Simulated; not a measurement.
# I(V) of Rh(111) / 5.0 Å / 1 layer Zn(0001) / 5.0 Å / Rh(111), part 2 of 2

Aim: the current through Rh(111) / 5.0 Å / 1 layer Zn(0001) / 5.0 Å / Rh(111) against voltage, with the density solved under bias.

unnamed code; plane-wave DFT, PBE, PAW files; density and current solved under bias between two reservoirs (Landauer), atoms on ideal sites; PAW set soft_1.

So far. Step 2 (With a voltage probe of 25 meV): The biased cycles converged, and the potential of a lead differs from one period to the next by at most 27 meV, within some hundredths of an eV as wanted.

## Step 3: Coherent transport alone

The probe is taken away, which leaves coherent transport: elastic scattering and the film's resonances stay, the loss of phase and energy in the film goes, and states bound in the film are filled by rule, by the side they lie on.

File input.yaml:

```yaml
crystal:
  lattice:
    - [2.6891977995, 0.0, 0.0]
    - [-1.3445988998, 2.3289136102, 0.0]
    - [0.0, 0.0, 72.3058577926]
  atoms:
    - { symbol: Rh, position: [0.0, 0.0, 0.0968109668] }
    - { symbol: Rh, position: [0.3333333333, 0.6666666667, 0.1271780889] }
    - { symbol: Rh, position: [0.6666666667, 0.3333333333, 0.1575452109] }
    - { symbol: Rh, position: [0.0, 0.0, 0.187912333] }
    - { symbol: Rh, position: [0.3333333333, 0.6666666667, 0.218279455] }
    - { symbol: Rh, position: [0.6666666667, 0.3333333333, 0.2486465771] }
    - { symbol: Rh, position: [0.0, 0.0, 0.2790136991] }
    - { symbol: Rh, position: [0.3333333333, 0.6666666667, 0.3093808212] }
    - { symbol: Rh, position: [0.6666666667, 0.3333333333, 0.3397479433] }
    - { symbol: Rh, position: [0.0, 0.0, 0.3701150653] }
    - { symbol: Rh, position: [0.3333333333, 0.6666666667, 0.4004821874] }
    - { symbol: Rh, position: [0.6666666667, 0.3333333333, 0.4308493094] }
    - { symbol: Zn, position: [0.3333333333, 0.6666666667, 0.5] }
    - { symbol: Rh, position: [0.3333333333, 0.6666666667, 0.5691506906] }
    - { symbol: Rh, position: [0.6666666667, 0.3333333333, 0.5995178126] }
    - { symbol: Rh, position: [0.0, 0.0, 0.6298849347] }
    - { symbol: Rh, position: [0.3333333333, 0.6666666667, 0.6602520567] }
    - { symbol: Rh, position: [0.6666666667, 0.3333333333, 0.6906191788] }
    - { symbol: Rh, position: [0.0, 0.0, 0.7209863009] }
    - { symbol: Rh, position: [0.3333333333, 0.6666666667, 0.7513534229] }
    - { symbol: Rh, position: [0.6666666667, 0.3333333333, 0.781720545] }
    - { symbol: Rh, position: [0.0, 0.0, 0.812087667] }
    - { symbol: Rh, position: [0.3333333333, 0.6666666667, 0.8424547891] }
    - { symbol: Rh, position: [0.6666666667, 0.3333333333, 0.8728219111] }
    - { symbol: Rh, position: [0.0, 0.0, 0.9031890332] }
kpoints:
  mp_grid: { grid: [8, 8, 1] }
hamiltonian:
  xc: pbe
  pseudopotentials: { kind: paw, paw: { folder: soft_1 } }
scf:
  occupations: { method: fermi_dirac, width: 0.1 }
  max_iter: 80
output:
  current_voltage:
    leads: [[5, 6], [18, 19]]
    bias: [0.5]
    kmesh: [16, 16]
    de: 0.036
    electrode_ends: [11, 13]
  write_potential: true
  write_density: true
  volumetric_format: npy
```

Launch:

```sh
$ dft run input.yaml --threads 4 --pin off --max-ram 15360MiB --backend cpu --events-out ev --progress --plain --runs-dir out
```

Numbers of over 12 decimals in the logs are rounded to 6 here.

The log of the run:

```text
[...]
Crystal: 25 atoms, lattice volume = 452.845 Å³
Basis set: ecut = 420 eV, 8983 PW (Γ)
Bands: 252, of which v1, the nominal top of the filled ones, is band 210 counted from 1 (209 counted from 0)
Symmetry: 6 space group operations
[...]
k-points: 10 of 64 (time reversal used)
[...]
SCF iter   1: F=—  HF=-156997.598683 eV  |F-HF|=—  |Δ(HF+E_count)|=         —  Δρ=8.97e-2  dr2=9.95e1  ethr=3.10e-3  ⟨swp⟩=6.2  Hψ=8940  notcnv=0  defer=57
[...]
SCF iter  12: F=-156986.330773 eV  HF=-156986.330773 eV  |F-HF|=2.43e-8  |Δ(HF+E_count)|=   2.87e-8  Δρ=1.65e-6  dr2=4.09e-8  ethr=2.38e-11  ⟨swp⟩=12.4  Hψ=7888  notcnv=0
SCF 1 converged in 12 iterations: F = -156986.330773 eV  dr2 = 4.09e-8
[...]
bias +0 V, iteration  1: dr2 5.17e-2 eV, mean Fermi level 15.5463 eV
bias +0 V, iteration  2: dr2 2.50e-3 eV, mean Fermi level 15.5471 eV
bias +0 V, iteration  3: dr2 8.56e-4 eV, mean Fermi level 15.5456 eV
bias +0 V, iteration  4: dr2 5.62e-5 eV, mean Fermi level 15.5468 eV
bias +0 V, iteration  5: dr2 1.11e-5 eV, mean Fermi level 15.5473 eV
bias +0 V, iteration  6: dr2 1.34e-6 eV, mean Fermi level 15.5475 eV
bias +0 V, iteration  7: dr2 1.50e-7 eV, mean Fermi level 15.5476 eV
bias +0 V, iteration  8: dr2 1.23e-8 eV, mean Fermi level 15.5476 eV
bias +0.5 V, iteration  1: dr2 2.86e3 eV, mean Fermi level 15.5373 eV
bias +0.5 V, iteration  2: dr2 9.88e2 eV, mean Fermi level 15.5513 eV
bias +0.5 V, iteration  3: dr2 1.16e0 eV, mean Fermi level 15.5424 eV
bias +0.5 V, iteration  4: dr2 1.49e-1 eV, mean Fermi level 15.5466 eV
bias +0.5 V, iteration  5: dr2 2.14e-4 eV, mean Fermi level 15.5477 eV
bias +0.5 V, iteration  6: dr2 1.13e-4 eV, mean Fermi level 15.5477 eV
bias +0.5 V, iteration  7: dr2 8.32e-6 eV, mean Fermi level 15.5477 eV
bias +0.5 V, iteration  8: dr2 1.19e-6 eV, mean Fermi level 15.5476 eV
bias +0.5 V, iteration  9: dr2 2.32e-7 eV, mean Fermi level 15.5476 eV
bias +0.5 V, iteration 10: dr2 8.44e-8 eV, mean Fermi level 15.5476 eV
transmission: 144 of 1440 steps passed
transmission: 288 of 1440 steps passed
[...]
transmission: 1440 of 1440 steps passed
[...]
SCF converged after 12 iterations
Free energy (F): -156986.330773 eV
[...]
Internal energy: -156985.042532 eV  (E = F + TS)
E sigma→0 (E₀):  -156985.686653 eV
Entropy (-TS):   -1.288241 eV (-51.530 meV/atom)
Fermi energy:    15.545440 eV
[...]
--- Band table (eV; the first three rows and the last of 10) ---
  k-point 0: bands = [... 206 lower, 14.5257, 14.5257, 14.5994, 14.5994, 14.5995, 14.5995, 14.6193, 14.7705, ... 38 higher]
  k-point 1: bands = [... 206 lower, 14.3836, 14.3836, 14.3927, 14.4306, 14.5094, 14.5347, 14.5803, 14.5803, ... 38 higher]
  k-point 2: bands = [... 206 lower, 14.5740, 14.5740, 14.6122, 14.6169, 14.7092, 14.7093, 14.8363, 14.8363, ... 38 higher]
  k-point 9: bands = [... 206 lower, 15.6967, 15.7468, 15.7469, 15.8708, 15.8708, 15.8849, 15.8849, 15.9798, ... 38 higher]
--- Current–voltage curve ---
[...]
electrodes : end at 31.15 and 41.15 Å
  density    : 266 bands, filled at a thermal energy of 1.000e-1 eV; current at 300 K
[...]
At 0 V the conductance is 6.1646e-6 S, 9.8430e13 S/m².
```

It took 5.7 min on 4 threads of Arm Neoverse V2, shared host; peak memory 2.9 GiB; 21 min of CPU time.

This step gave:

| Item | Value |
| --- | --- |
| conductance at 0 V | 9.84e13 S/m² |
| conductance at 0 V per cell | 0.07956 G₀ |
| current at 0.5 V | 2.51e-6 A |
| voltage drop at 0.5 V | 0.4910 V |
| I/V at the lowest positive bias, per cell | 0.06480 G₀ |

Cell area 6.263 Å². Table of current through one cell, I by bias:

```tsv
bias (V)	current through one cell, I (μA)
0.000	0
0.500	2.51
```

Curves for up to five of the biases; the window between the two Fermi levels is ±V/2. Transmission per spin, zone mean against energy, zero at the mean Fermi level; read off at these points:

```tsv
energy (eV)	0 V	0.5 V
-0.540	-	0.0228
-0.468	-	0.0293
-0.360	-	0.0399
-0.288	0.0416	0.0372
-0.252	0.0577	0.0504
-0.216	0.0476	0.0352
-0.108	0.0836	0.0568
-0.036	0.0811	0.0718
0.000	0.0812	0.0776
0.036	0.0785	0.0803
0.108	0.0708	0.0760
0.216	0.0702	0.0708
0.288	0.0765	0.0764
0.360	-	0.0785
0.468	-	0.0701
0.540	-	0.0659
```

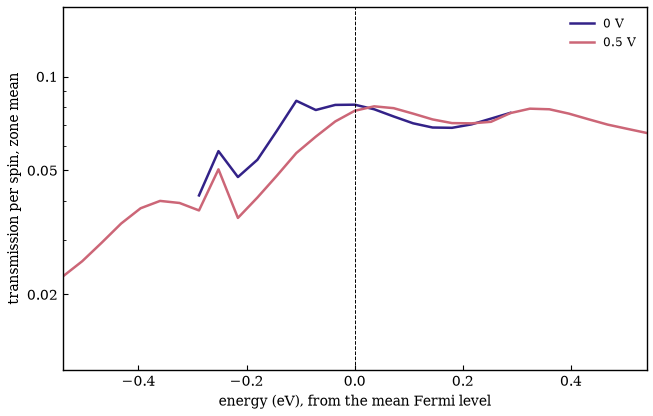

Transmission per spin, zone mean against energy.

Open channels of the leads at 0 V, zone mean against energy, zero at the Fermi level:

```tsv
energy (eV)	channels left	channels right
-0.288	1.52	1.52
-0.252	1.52	1.52
-0.216	1.62	1.62
-0.180	1.71	1.71
-0.144	1.76	1.76
-0.108	1.80	1.80
-0.072	1.88	1.88
-0.036	1.88	1.88
0.000	1.88	1.88
0.036	1.85	1.85
0.072	1.85	1.85
0.108	1.95	1.95
0.144	1.80	1.80
0.180	1.80	1.80
0.216	1.90	1.90
0.252	1.99	1.99
0.288	1.97	1.97
```

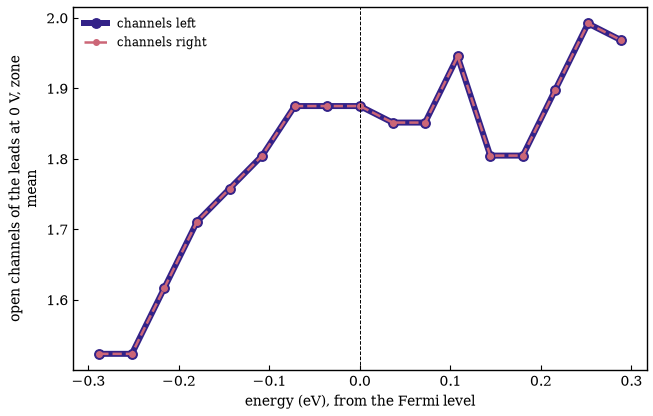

Open channels of the leads at 0 V, zone mean, plotted against energy.

Table of Hartree potential energy less that at 0 V, planar mean, 0.5 V by z:

```tsv
z (Å)	Hartree potential energy less that at 0 V, planar mean, 0.5 V (eV)
0	-0.00242
5	0.227
10	0.250
15	0.247
20	0.248
25	0.246
30	0.243
35	0.0213
40	-0.231
45	-0.245
50	-0.249
55	-0.246
60	-0.248
65	-0.249
70	-0.110
```

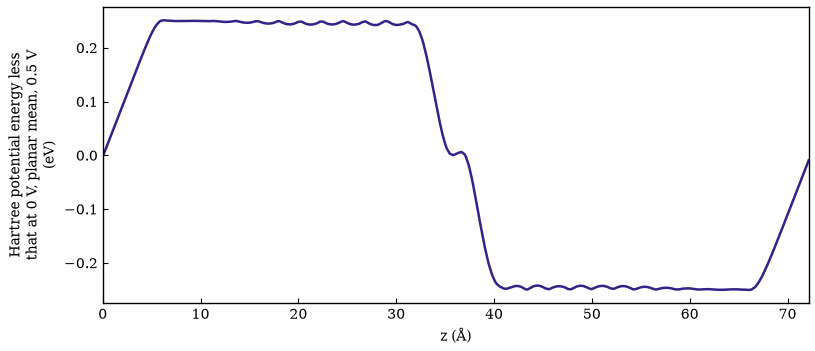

Hartree potential energy less that at 0 V, planar mean, 0.5 V, plotted against z.

The conductance at 0 V is 9.8e13 S/m², 1.4 % over the 9.7e13 S/m² of the last finished run.

## Step 4: Summary of results

```yaml
conductance_at_0_v_with_the_probe: 9.7e13 S/m²
current_density_at_0p5_v_with_the_probe: 4.05e13 A/m²
voltage_drop_at_0p5_v_with_the_probe: 0.491 V
```

In words: With the voltage probe the junction passes 4.1e13 A/m² at 0.5 V and has a conductance of 9.7e13 S/m² at 0 V. With 0.078 G0 per surface cell the junction lies between tunnelling and contact. 98.2 % of the bias falls between the cuts in the two leads at 0.5 V, the rest at the reservoirs. On every other k-point the current with the probe differs by up to 7.4 % (at 0.5 V), a sign, though no proof, that the mesh serves. On every other k-point the current without the probe differs by up to 11 % (at 0.5 V), so the mesh isn't converged. With the voltage probe the current at 0.5 V is 1.01 times that of coherent transport alone, a difference no larger than the currents' own change on the half mesh. Zn(0001) is stretched by 0.92 % in plane to fit Rh(111).

[Logs are printed without paths, hosts, clocks, repeated set-up lines and the standing remarks that a program may print on its own settings, such as how far it seeks lower states.]

[Hosts, paths, dates, database ids (printed as entryN), source tags and the programs' standing remarks are cut or masked in the printed files.]
